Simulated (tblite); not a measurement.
**Geometry relaxation of C$_{4}$H$_{12}$P**

- system: C$_{4}$H$_{12}$P, multiplicity 2, SMILES C[P](C)(C)C
- method: GFN2-xTB geometry optimisation, gas phase (tblite 0.8.0)

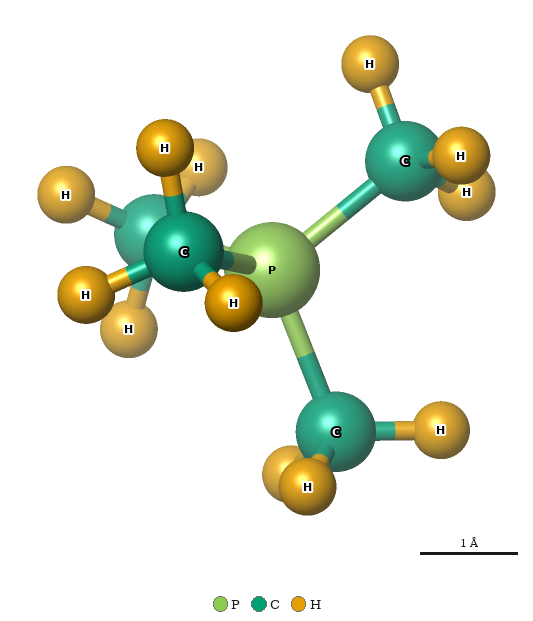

Figure 1. The structure as given in the input (ball-and-stick view, seen at a tilt).

Input file
```
{"job": {"kind": "relax", "xc": "GFN2-xTB", "basis": "xTB"}, "charge": 0, "multiplicity": 2}
P     -0.037404     0.010073     0.021571
C      0.672714     1.382895     0.959299
C      1.405316    -0.819493    -0.735270
C     -1.200993     0.623471    -1.221520
C     -0.922010    -1.172230     1.038281
H     -0.103495     2.150271     1.160304
H      1.187433     0.998742     1.863955
H      1.486921     1.813748     0.320902
H      1.380015    -0.534188    -1.810038
H      1.307243    -1.891326    -0.557167
H      2.332473    -0.402138    -0.301152
H     -1.244262     1.739651    -1.138604
H     -0.791568     0.309108    -2.213848
H     -2.191240     0.157575    -1.099904
H     -1.573112    -0.658733     1.777275
H     -1.508940    -1.843511     0.388691
H     -0.207021    -1.817283     1.575107
```

The first line tells a small driver script what to run in tblite; the rest is the geometry in Å.

Run on 1 CPU thread, shared host.

Run as:
```bash
OMP_NUM_THREADS=1 python <driver script> task.json out
```

Log
```
step      E/eV     max force
  0    -462.73438    3.579
  1    -463.24823    3.275
  2    -463.50214    2.409
  3    -463.68802    0.942
  4    -463.80524    1.281
  5    -464.02189    1.336
  6    -464.10528    1.438
  7    -464.25319    0.811
  8    -464.31102    0.715
  9    -464.38275    1.045
 10    -464.49504    1.087
 11    -464.59140    0.843
 12    -464.69397    0.783
 13    -464.80741    1.048
 14    -464.89151    0.791
 15    -464.94071    0.462
 16    -464.97168    0.465
 17    -464.99496    0.472
 18    -465.02041    0.594
 19    -465.04687    0.564
 20    -465.07721    0.625
 21    -465.11259    0.590
 22    -465.13895    0.502
 23    -465.16011    0.406
 24    -465.18127    0.486
 25    -465.20430    0.514
 26    -465.23911    0.675
 27    -465.28005    0.540
 28    -465.31496    0.530
 29    -465.34929    0.601
 30    -465.39082    0.719
 31    -465.43198    0.829
 32    -465.46545    0.595
 33    -465.49908    0.550
 34    -465.53922    0.693
 35    -465.57461    0.682
 36    -465.60802    0.916
 37    -465.63097    0.551
 38    -465.64629    0.278
 39    -465.65182    0.217
 40    -465.65780    0.203
 41    -465.66014    0.120
 42    -465.66202    0.105
 43    -465.66310    0.093
 44    -465.66410    0.086
 45    -465.66499    0.088
 46    -465.66587    0.080
 47    -465.66659    0.069
 48    -465.66721    0.065
 49    -465.66789    0.056
 50    -465.66877    0.063
 51    -465.66988    0.074
 52    -465.67124    0.080
 53    -465.67275    0.090
 54    -465.67421    0.093
 55    -465.67546    0.081
 56    -465.67653    0.082
 57    -465.67745    0.068
 58    -465.67818    0.067
 59    -465.67880    0.059
 60    -465.67943    0.077
 61    -465.68020    0.099
 62    -465.68109    0.095
 63    -465.68193    0.070
 64    -465.68258    0.053
 65    -465.68307    0.058
 66    -465.68348    0.064
 67    -465.68392    0.053
 68    -465.68440    0.050
 69    -465.68486    0.061
 70    -465.68539    0.076
 71    -465.68590    0.072
 72    -465.68627    0.050
 73    -465.68656    0.046
 74    -465.68686    0.037
 75    -465.68723    0.053
 76    -465.68760    0.055
 77    -465.68792    0.046
 78    -465.68821    0.049
 79    -465.68852    0.042
 80    -465.68889    0.063
 81    -465.68924    0.058
 82    -465.68949    0.032
 83    -465.68966    0.029
 84    -465.68981    0.038
 85    -465.68997    0.049
 86    -465.69015    0.047
 87    -465.69036    0.038
 88    -465.69059    0.033
 89    -465.69082    0.042
 90    -465.69105    0.046
 91    -465.69134    0.046
 92    -465.69174    0.050
 93    -465.69222    0.058
 94    -465.69260    0.050
 95    -465.69284    0.036
 96    -465.69303    0.028
 97    -465.69325    0.046
 98    -465.69351    0.062
 99    -465.69378    0.059
100    -465.69404    0.044
101    -465.69438    0.045
102    -465.69476    0.054
103    -465.69516    0.061
104    -465.69550    0.060
105    -465.69591    0.064
106    -465.69632    0.052
107    -465.69699    0.054
108    -465.69727    0.061
109    -465.69798    0.068
110    -465.69863    0.073
111    -465.69914    0.074
112    -465.69954    0.044
113    -465.69972    0.033
114    -465.69982    0.025
115    -465.69991    0.026
116    -465.70006    0.031
117    -465.70017    0.027
118    -465.70028    0.031
119    -465.70041    0.028
120    -465.70059    0.034
121    -465.70080    0.039
122    -465.70102    0.037
123    -465.70124    0.031
124    -465.70145    0.039
125    -465.70168    0.036
126    -465.70191    0.035
127    -465.70207    0.025
128    -465.70218    0.027
129    -465.70227    0.026
130    -465.70236    0.027
131    -465.70246    0.031
132    -465.70256    0.026
133    -465.70269    0.027
134    -465.70278    0.029
135    -465.70300    0.039
136    -465.70325    0.053
137    -465.70358    0.052
138    -465.70389    0.040
139    -465.70416    0.051
140    -465.70445    0.047
141    -465.70206    0.236
142    -465.70492    0.053
143    -465.70518    0.049
144    -465.70550    0.116
145    -465.70608    0.024
146    -465.70623    0.026
147    -465.70651    0.038
148    -465.70667    0.031
149    -465.70698    0.023
150    -465.70706    0.022
151    -465.70713    0.015
152    -465.70717    0.012
153    -465.70720    0.012
154    -465.70721    0.008
155    -465.70722    0.007
```

Trajectory as extended XYZ (Å, eV, eV/Å), 13 of the 27 frames kept, from step=0 to step=155
```
17
Properties=species:S:1:pos:R:3:forces:R:3 step=0 energy=-462.73438
P    -0.0374    0.0101    0.0216   -3.0030  -0.2110  -0.4540
C     0.6727    1.3829    0.9593    2.4290   2.5500  -0.6340
C     1.4053   -0.8195   -0.7353    2.6090  -0.3170   0.7580
C    -1.2010    0.6235   -1.2215   -1.0010   1.2050   0.2380
C    -0.9220   -1.1722    1.0383   -1.0530  -2.5410   0.1420
H    -0.1035    2.1503    1.1603    0.5510  -0.4800   0.1400
H     1.1874    0.9987    1.8640   -0.6410   0.2000  -0.3600
H     1.4869    1.8137    0.3209   -0.2350   0.4830   0.8100
H     1.3800   -0.5342   -1.8100   -0.0270  -0.4370   0.5500
H     1.3072   -1.8913   -0.5572    0.2990  -0.0500  -0.4680
H     2.3325   -0.4021   -0.3012    0.3090  -0.5370  -0.4750
H    -1.2443    1.7397   -1.1386   -0.1510  -0.5500  -0.6260
H    -0.7916    0.3091   -2.2138   -0.2800   0.4630   0.3840
H    -2.1912    0.1576   -1.0999    0.1910   0.2410  -0.2080
H    -1.5731   -0.6587    1.7773    0.4300  -0.3190  -0.4970
H    -1.5089   -1.8435    0.3887   -0.3300   0.0460   0.7010
H    -0.2070   -1.8173    1.5751   -0.0980   0.2560  -0.0010
17
Properties=species:S:1:pos:R:3:forces:R:3 step=12 energy=-464.69397
P    -0.2349    0.1685    0.1628   -0.2670   0.0790   0.1320
C     0.8572    1.6039    0.9284    0.3850  -0.0450  -0.4970
C     1.2422   -0.7660   -0.6612    0.5770   0.1080   0.3530
C    -1.1783    0.6430   -1.3653   -0.2580   0.2330   0.3130
C    -0.9557   -1.4130    1.0849   -0.1860  -0.7590   0.0370
H     0.1580    2.3973    1.2190    0.3830  -0.2920  -0.0440
H     1.2572    1.0746    1.7936   -0.0790   0.2740   0.1190
H     1.6894    1.9724    0.3316   -0.0610   0.1400  -0.0200
H     1.3753   -0.5404   -1.7157   -0.4870   0.1010  -0.1250
H     1.3096   -1.8493   -0.5423   -0.7290   0.0360  -0.0050
H     2.1859   -0.4399   -0.2262   -0.0090   0.3530   0.3670
H    -1.3222    1.7173   -1.3011    0.3020   0.2040  -0.1180
H    -0.8371    0.3543   -2.3434    0.5240  -0.1300  -0.2700
H    -2.1717    0.2449   -1.2411   -0.3780  -0.4160   0.1420
H    -1.6241   -1.0362    1.8486   -0.0290   0.3000   0.1560
H    -1.5541   -2.0699    0.4784   -0.0850  -0.1950  -0.5610
H    -0.2048   -2.0149    1.5766    0.3960   0.0110   0.0180
17
Properties=species:S:1:pos:R:3:forces:R:3 step=24 energy=-465.18127
P    -0.2679    0.1760    0.3081    0.3970   0.1760  -0.2170
C     0.9424    1.6801    0.8234   -0.2060  -0.0470   0.0180
C     1.1651   -0.6874   -0.5303   -0.0550  -0.1560  -0.0600
C    -1.1725    0.6378   -1.2467   -0.0650  -0.0320   0.0280
C    -1.0057   -1.5394    0.9907   -0.1630  -0.1500   0.1130
H     0.2899    2.4991    1.1133    0.2180   0.1010  -0.0320
H     1.3769    1.2277    1.7182    0.0560   0.2680  -0.0370
H     1.7331    1.9762    0.1395   -0.1730   0.0610  -0.0680
H     1.2131   -0.3892   -1.5801    0.0790  -0.0210   0.1680
H     0.9904   -1.7565   -0.4744    0.1710  -0.1260  -0.1740
H     2.1250   -0.4509   -0.0808   -0.0440  -0.0560   0.1640
H    -1.2642    1.7220   -1.3322    0.0690  -0.1230   0.1470
H    -0.6234    0.2539   -2.1097   -0.1710   0.0900   0.0630
H    -2.1709    0.2030   -1.2428    0.0360   0.0170   0.1160
H    -1.6874   -1.2556    1.7902   -0.0760  -0.0750  -0.0690
H    -1.5067   -2.2126    0.3039    0.0230   0.0570  -0.1800
H    -0.1452   -2.0373    1.4378   -0.0970   0.0140   0.0190
17
Properties=species:S:1:pos:R:3:forces:R:3 step=36 energy=-465.60802
P    -0.1058    0.0629    0.4770    0.1390   0.2220   0.0120
C     0.9510    1.8322    0.6388   -0.7630  -0.4700   0.1910
C     1.2872   -0.7828   -0.4038   -0.2300   0.0040  -0.0860
C    -1.1542    0.6137   -0.9361   -0.1010   0.1210  -0.0010
C    -1.1057   -1.6052    0.8397    0.0270   0.0240   0.2620
H     0.2351    2.6291    0.8328    0.1450  -0.1160   0.0710
H     1.6182    1.6931    1.4766    0.1390   0.1210  -0.0090
H     1.4569    1.9848   -0.2885    0.3820   0.1780  -0.3620
H     1.4952   -0.2497   -1.3291    0.0840   0.0810   0.0320
H     1.0281   -1.8091   -0.6509   -0.0280  -0.0250   0.0680
H     2.1731   -0.7749    0.2161    0.1590  -0.0050   0.1150
H    -1.1786    1.7040   -0.9569   -0.1090  -0.1170  -0.0140
H    -0.7293    0.2646   -1.8802   -0.1110  -0.0530   0.1160
H    -2.1664    0.2194   -0.8142    0.1790   0.1370  -0.0850
H    -1.9764   -1.4221    1.4664    0.0560   0.1950  -0.0510
H    -1.4243   -2.0951   -0.0686    0.0680  -0.1500  -0.1890
H    -0.4121   -2.2184    1.4090   -0.0360  -0.1470  -0.0690
17
Properties=species:S:1:pos:R:3:forces:R:3 step=54 energy=-465.67421
P    -0.0702    0.0765    0.4758   -0.0280  -0.0270  -0.0110
C     0.9316    1.7971    0.5927   -0.0140   0.0260  -0.0360
C     1.3202   -0.7821   -0.3857   -0.0280   0.0080   0.0730
C    -1.1825    0.6204   -0.8893   -0.0200   0.0190  -0.0320
C    -1.0960   -1.6102    0.8100    0.0170   0.0120   0.0250
H     0.2349    2.5806    0.8761   -0.0090  -0.0370   0.0840
H     1.6874    1.6875    1.3640    0.0080   0.0160   0.0090
H     1.3993    2.0556   -0.3527    0.0140  -0.0400  -0.0480
H     1.6288   -0.2176   -1.2635    0.0000   0.0050   0.0250
H     1.0397   -1.7926   -0.6708   -0.0200   0.0280  -0.0320
H     2.1566   -0.8370    0.3083    0.0610  -0.0040  -0.0300
H    -1.2173    1.7037   -0.9521    0.0500   0.0430  -0.0060
H    -0.8163    0.2201   -1.8325   -0.0100  -0.0240  -0.0460
H    -2.1888    0.2502   -0.7150   -0.0210  -0.0240  -0.0010
H    -1.9966   -1.3402    1.3525   -0.0190  -0.0150   0.0180
H    -1.3559   -2.1084   -0.1205    0.0350   0.0130   0.0070
H    -0.4829   -2.2570    1.4307   -0.0150   0.0010   0.0000
17
Properties=species:S:1:pos:R:3:forces:R:3 step=66 energy=-465.68348
P    -0.0852    0.0843    0.4801   -0.0240   0.0500  -0.0310
C     0.9346    1.7976    0.5868   -0.0050   0.0120   0.0010
C     1.3199   -0.7699   -0.3571    0.0110  -0.0120  -0.0380
C    -1.1932    0.6130   -0.9025    0.0160  -0.0040   0.0060
C    -1.0922   -1.6054    0.8087   -0.0060   0.0030  -0.0070
H     0.2754    2.5658    0.9779   -0.0150   0.0070   0.0250
H     1.7596    1.6463    1.2778   -0.0250   0.0150  -0.0180
H     1.3117    2.0901   -0.3894   -0.0020   0.0000   0.0010
H     1.6715   -0.1673   -1.1929    0.0020  -0.0170   0.0120
H     1.0203   -1.7529   -0.7085   -0.0010  -0.0130  -0.0380
H     2.1395   -0.8885    0.3505   -0.0270   0.0170  -0.0010
H    -1.1868    1.6947   -1.0133    0.0370  -0.0210   0.0170
H    -0.8675    0.1574   -1.8379    0.0170  -0.0160   0.0410
H    -2.2097    0.2859   -0.6917    0.0260   0.0200  -0.0070
H    -2.0267   -1.3589    1.3035    0.0010   0.0060   0.0080
H    -1.2871   -2.1186   -0.1291   -0.0140  -0.0170   0.0140
H    -0.4919   -2.2269    1.4650    0.0060  -0.0290   0.0150
17
Properties=species:S:1:pos:R:3:forces:R:3 step=78 energy=-465.68821
P    -0.0865    0.0803    0.4805    0.0160   0.0000   0.0110
C     0.9177    1.8022    0.5931    0.0030   0.0210   0.0090
C     1.3160   -0.7665   -0.3707    0.0080  -0.0140   0.0040
C    -1.1771    0.6085   -0.9094    0.0000   0.0000  -0.0230
C    -1.0933   -1.6102    0.8214    0.0190   0.0010   0.0150
H     0.2640    2.5513    1.0316    0.0120  -0.0200  -0.0140
H     1.7702    1.6439    1.2476   -0.0110   0.0190  -0.0100
H     1.2509    2.1211   -0.3913    0.0100   0.0120   0.0310
H     1.6908   -0.1435   -1.1808   -0.0080   0.0040   0.0190
H     1.0092   -1.7330   -0.7616   -0.0150   0.0040  -0.0050
H     2.1207   -0.9197    0.3467    0.0000  -0.0050  -0.0060
H    -1.1148    1.6840   -1.0501   -0.0150  -0.0010  -0.0110
H    -0.8607    0.1085   -1.8239   -0.0090  -0.0190  -0.0120
H    -2.2087    0.3343   -0.7012    0.0130   0.0040   0.0230
H    -2.0267   -1.3514    1.3148    0.0250  -0.0200  -0.0380
H    -1.2843   -2.1393   -0.1085   -0.0380   0.0050   0.0260
H    -0.4953   -2.2238    1.4898   -0.0110   0.0080  -0.0190
17
Properties=species:S:1:pos:R:3:forces:R:3 step=90 energy=-465.69105
P    -0.0768    0.0804    0.4781    0.0160  -0.0190  -0.0390
C     0.9122    1.8155    0.6017   -0.0070  -0.0090   0.0000
C     1.3212   -0.7681   -0.3760    0.0040  -0.0070  -0.0040
C    -1.1670    0.5949   -0.9176   -0.0100   0.0060  -0.0100
C    -1.0926   -1.6058    0.8212    0.0210   0.0040  -0.0050
H     0.2521    2.5345    1.0776    0.0120   0.0110  -0.0030
H     1.7860    1.6597    1.2268   -0.0120  -0.0040   0.0290
H     1.2143    2.1738   -0.3781    0.0030  -0.0080  -0.0130
H     1.7288   -0.1193   -1.1482    0.0050   0.0070   0.0040
H     0.9934   -1.7061   -0.8173   -0.0180   0.0150   0.0030
H     2.1056   -0.9797    0.3481    0.0090   0.0020   0.0100
H    -1.0702    1.6589   -1.1143   -0.0060   0.0010   0.0110
H    -0.8973    0.0404   -1.8159   -0.0080  -0.0300   0.0230
H    -2.2003    0.3703   -0.6642   -0.0140   0.0180  -0.0180
H    -2.0247   -1.3365    1.3093    0.0060  -0.0100   0.0030
H    -1.2930   -2.1497   -0.0980   -0.0070   0.0300  -0.0100
H    -0.4996   -2.2167    1.4946    0.0060  -0.0080   0.0190
17
Properties=species:S:1:pos:R:3:forces:R:3 step=102 energy=-465.69476
P    -0.0700    0.0824    0.4816   -0.0300   0.0440  -0.0040
C     0.9038    1.8328    0.6142    0.0300  -0.0280  -0.0180
C     1.3207   -0.7613   -0.3848    0.0330  -0.0150  -0.0170
C    -1.1656    0.5749   -0.9188   -0.0010   0.0180  -0.0190
C    -1.0802   -1.6015    0.8243   -0.0120  -0.0130  -0.0280
H     0.2278    2.5546    1.0638    0.0100  -0.0130  -0.0180
H     1.7552    1.6804    1.2718   -0.0270   0.0060   0.0040
H     1.2427    2.1846   -0.3572   -0.0260  -0.0190   0.0190
H     1.7618   -0.0948   -1.1230   -0.0120   0.0110   0.0090
H     0.9599   -1.6641   -0.8721    0.0150  -0.0030  -0.0030
H     2.0901   -1.0365    0.3347   -0.0210   0.0120   0.0170
H    -1.0142    1.6164   -1.1895    0.0070  -0.0120   0.0100
H    -0.9429   -0.0577   -1.7778   -0.0260   0.0050   0.0060
H    -2.2075    0.4275   -0.6397    0.0350   0.0170   0.0140
H    -1.9988   -1.3384    1.3404    0.0100  -0.0010   0.0210
H    -1.3130   -2.1150   -0.1042    0.0010  -0.0130  -0.0170
H    -0.4778   -2.2379    1.4643    0.0120   0.0040   0.0240
17
Properties=species:S:1:pos:R:3:forces:R:3 step=120 energy=-465.70059
P    -0.0714    0.0776    0.4731   -0.0180   0.0230   0.0180
C     0.8845    1.8333    0.6142    0.0030   0.0050   0.0080
C     1.3311   -0.7520   -0.3868    0.0260  -0.0010  -0.0090
C    -1.1705    0.5774   -0.9193   -0.0060  -0.0040  -0.0060
C    -1.0651   -1.6155    0.8133   -0.0070  -0.0270   0.0130
H     0.1836    2.5612    1.0115   -0.0080   0.0030  -0.0100
H     1.7016    1.7066    1.3179    0.0080  -0.0070   0.0010
H     1.2655    2.1601   -0.3490   -0.0010   0.0180   0.0050
H     1.8333   -0.0502   -1.0481   -0.0080  -0.0080  -0.0140
H     0.9753   -1.6070   -0.9569   -0.0170  -0.0070   0.0140
H     2.0478   -1.1006    0.3554   -0.0100   0.0020  -0.0020
H    -0.8951    1.5536   -1.3073    0.0080  -0.0020  -0.0020
H    -1.1046   -0.1649   -1.7132    0.0000  -0.0040  -0.0040
H    -2.1995    0.6134   -0.5664    0.0060   0.0100   0.0110
H    -1.9637   -1.3733    1.3736    0.0000   0.0210  -0.0180
H    -1.3297   -2.1238   -0.1096    0.0140  -0.0050  -0.0060
H    -0.4310   -2.2494    1.4256    0.0110  -0.0160   0.0010
17
Properties=species:S:1:pos:R:3:forces:R:3 step=132 energy=-465.70256
P    -0.0717    0.0780    0.4721    0.0180  -0.0090  -0.0140
C     0.8717    1.8388    0.6201    0.0090   0.0210   0.0100
C     1.3274   -0.7564   -0.3906   -0.0080   0.0090   0.0020
C    -1.1677    0.5861   -0.9199    0.0030  -0.0070  -0.0040
C    -1.0495   -1.6282    0.8086   -0.0050  -0.0040   0.0070
H     0.1562    2.5586    1.0074    0.0030  -0.0020  -0.0070
H     1.6799    1.7220    1.3358    0.0020  -0.0130   0.0040
H     1.2648    2.1760   -0.3352   -0.0080  -0.0110   0.0050
H     1.8353   -0.0617   -1.0545   -0.0040   0.0030  -0.0080
H     0.9580   -1.6091   -0.9563    0.0170   0.0130   0.0040
H     2.0387   -1.1124    0.3531    0.0010   0.0080  -0.0120
H    -0.8258    1.5168   -1.3644   -0.0030  -0.0100   0.0090
H    -1.1830   -0.1961   -1.6765   -0.0020  -0.0170   0.0040
H    -2.1799    0.7237   -0.5440    0.0030   0.0050   0.0040
H    -1.9567   -1.3930    1.3568   -0.0150   0.0030  -0.0120
H    -1.2938   -2.1458   -0.1150   -0.0040   0.0060   0.0050
H    -0.4119   -2.2504    1.4302   -0.0070   0.0050   0.0020
17
Properties=species:S:1:pos:R:3:forces:R:3 step=144 energy=-465.70550
P    -0.0577    0.0574    0.4746   -0.0080   0.0190  -0.0040
C     0.8508    1.8308    0.6429    0.0170   0.0100   0.0070
C     1.3434   -0.7414   -0.4169   -0.0010   0.0020   0.0160
C    -1.1590    0.5821   -0.9052   -0.0610   0.0270  -0.0570
C    -1.0500   -1.6475    0.7981    0.0140   0.0240   0.0090
H     0.1213    2.5416    1.0210    0.0040  -0.0170  -0.0090
H     1.6497    1.7212    1.3695    0.0150  -0.0010   0.0180
H     1.2544    2.1737   -0.3050    0.0040   0.0150  -0.0120
H     1.8003   -0.0415   -1.1134   -0.0350  -0.0020   0.0100
H     0.9870   -1.6182   -0.9519    0.0260  -0.0010  -0.0060
H     2.0974   -1.0517    0.3053   -0.0230  -0.0020  -0.0070
H    -0.7049    1.4020   -1.4613   -0.0640  -0.0800   0.0350
H    -1.3503   -0.2592   -1.5730    0.0240   0.0850   0.0660
H    -2.1111    0.9198   -0.4900    0.0980  -0.0250  -0.0560
H    -2.0004   -1.3867    1.2562    0.0250  -0.0240  -0.0130
H    -1.2152   -2.2007   -0.1225    0.0000  -0.0220   0.0400
H    -0.4636   -2.2350    1.4996   -0.0340  -0.0090  -0.0360
17
Properties=species:S:1:pos:R:3:forces:R:3 step=155 energy=-465.70722
P    -0.0626    0.0582    0.4739   -0.0050   0.0020   0.0010
C     0.8569    1.8266    0.6499    0.0000  -0.0020  -0.0010
C     1.3386   -0.7353   -0.4205   -0.0010   0.0000  -0.0010
C    -1.1617    0.5858   -0.9071    0.0040  -0.0030   0.0010
C    -1.0493   -1.6518    0.7965    0.0010   0.0070  -0.0010
H     0.1275    2.5382    1.0255   -0.0020  -0.0010   0.0010
H     1.6508    1.7114    1.3818    0.0020  -0.0010  -0.0010
H     1.2663    2.1719   -0.2950    0.0030   0.0040  -0.0010
H     1.7669   -0.0370   -1.1356   -0.0010   0.0040  -0.0020
H     0.9996   -1.6298   -0.9365   -0.0020  -0.0040  -0.0020
H     2.1082   -1.0153    0.2965    0.0010   0.0030   0.0050
H    -0.6961    1.3818   -1.4822    0.0040  -0.0020   0.0010
H    -1.3731   -0.2622   -1.5544   -0.0030  -0.0020  -0.0020
H    -2.1006    0.9530   -0.4964    0.0010  -0.0020   0.0020
H    -2.0099   -1.3957    1.2332   -0.0040  -0.0010   0.0020
H    -1.1937   -2.2229   -0.1163   -0.0020   0.0000   0.0010
H    -0.4757   -2.2302    1.5146    0.0030  -0.0020  -0.0040
```

Key numbers

| quantity | value |
| --- | --- |
| outcome | converged |
| total energy | −465.7072 eV |
| wall time | 0.88 s |
| peak memory | 0.18 GiB |

Hardware used: one thread of Arm Neoverse V1. The machine was shared with other jobs.
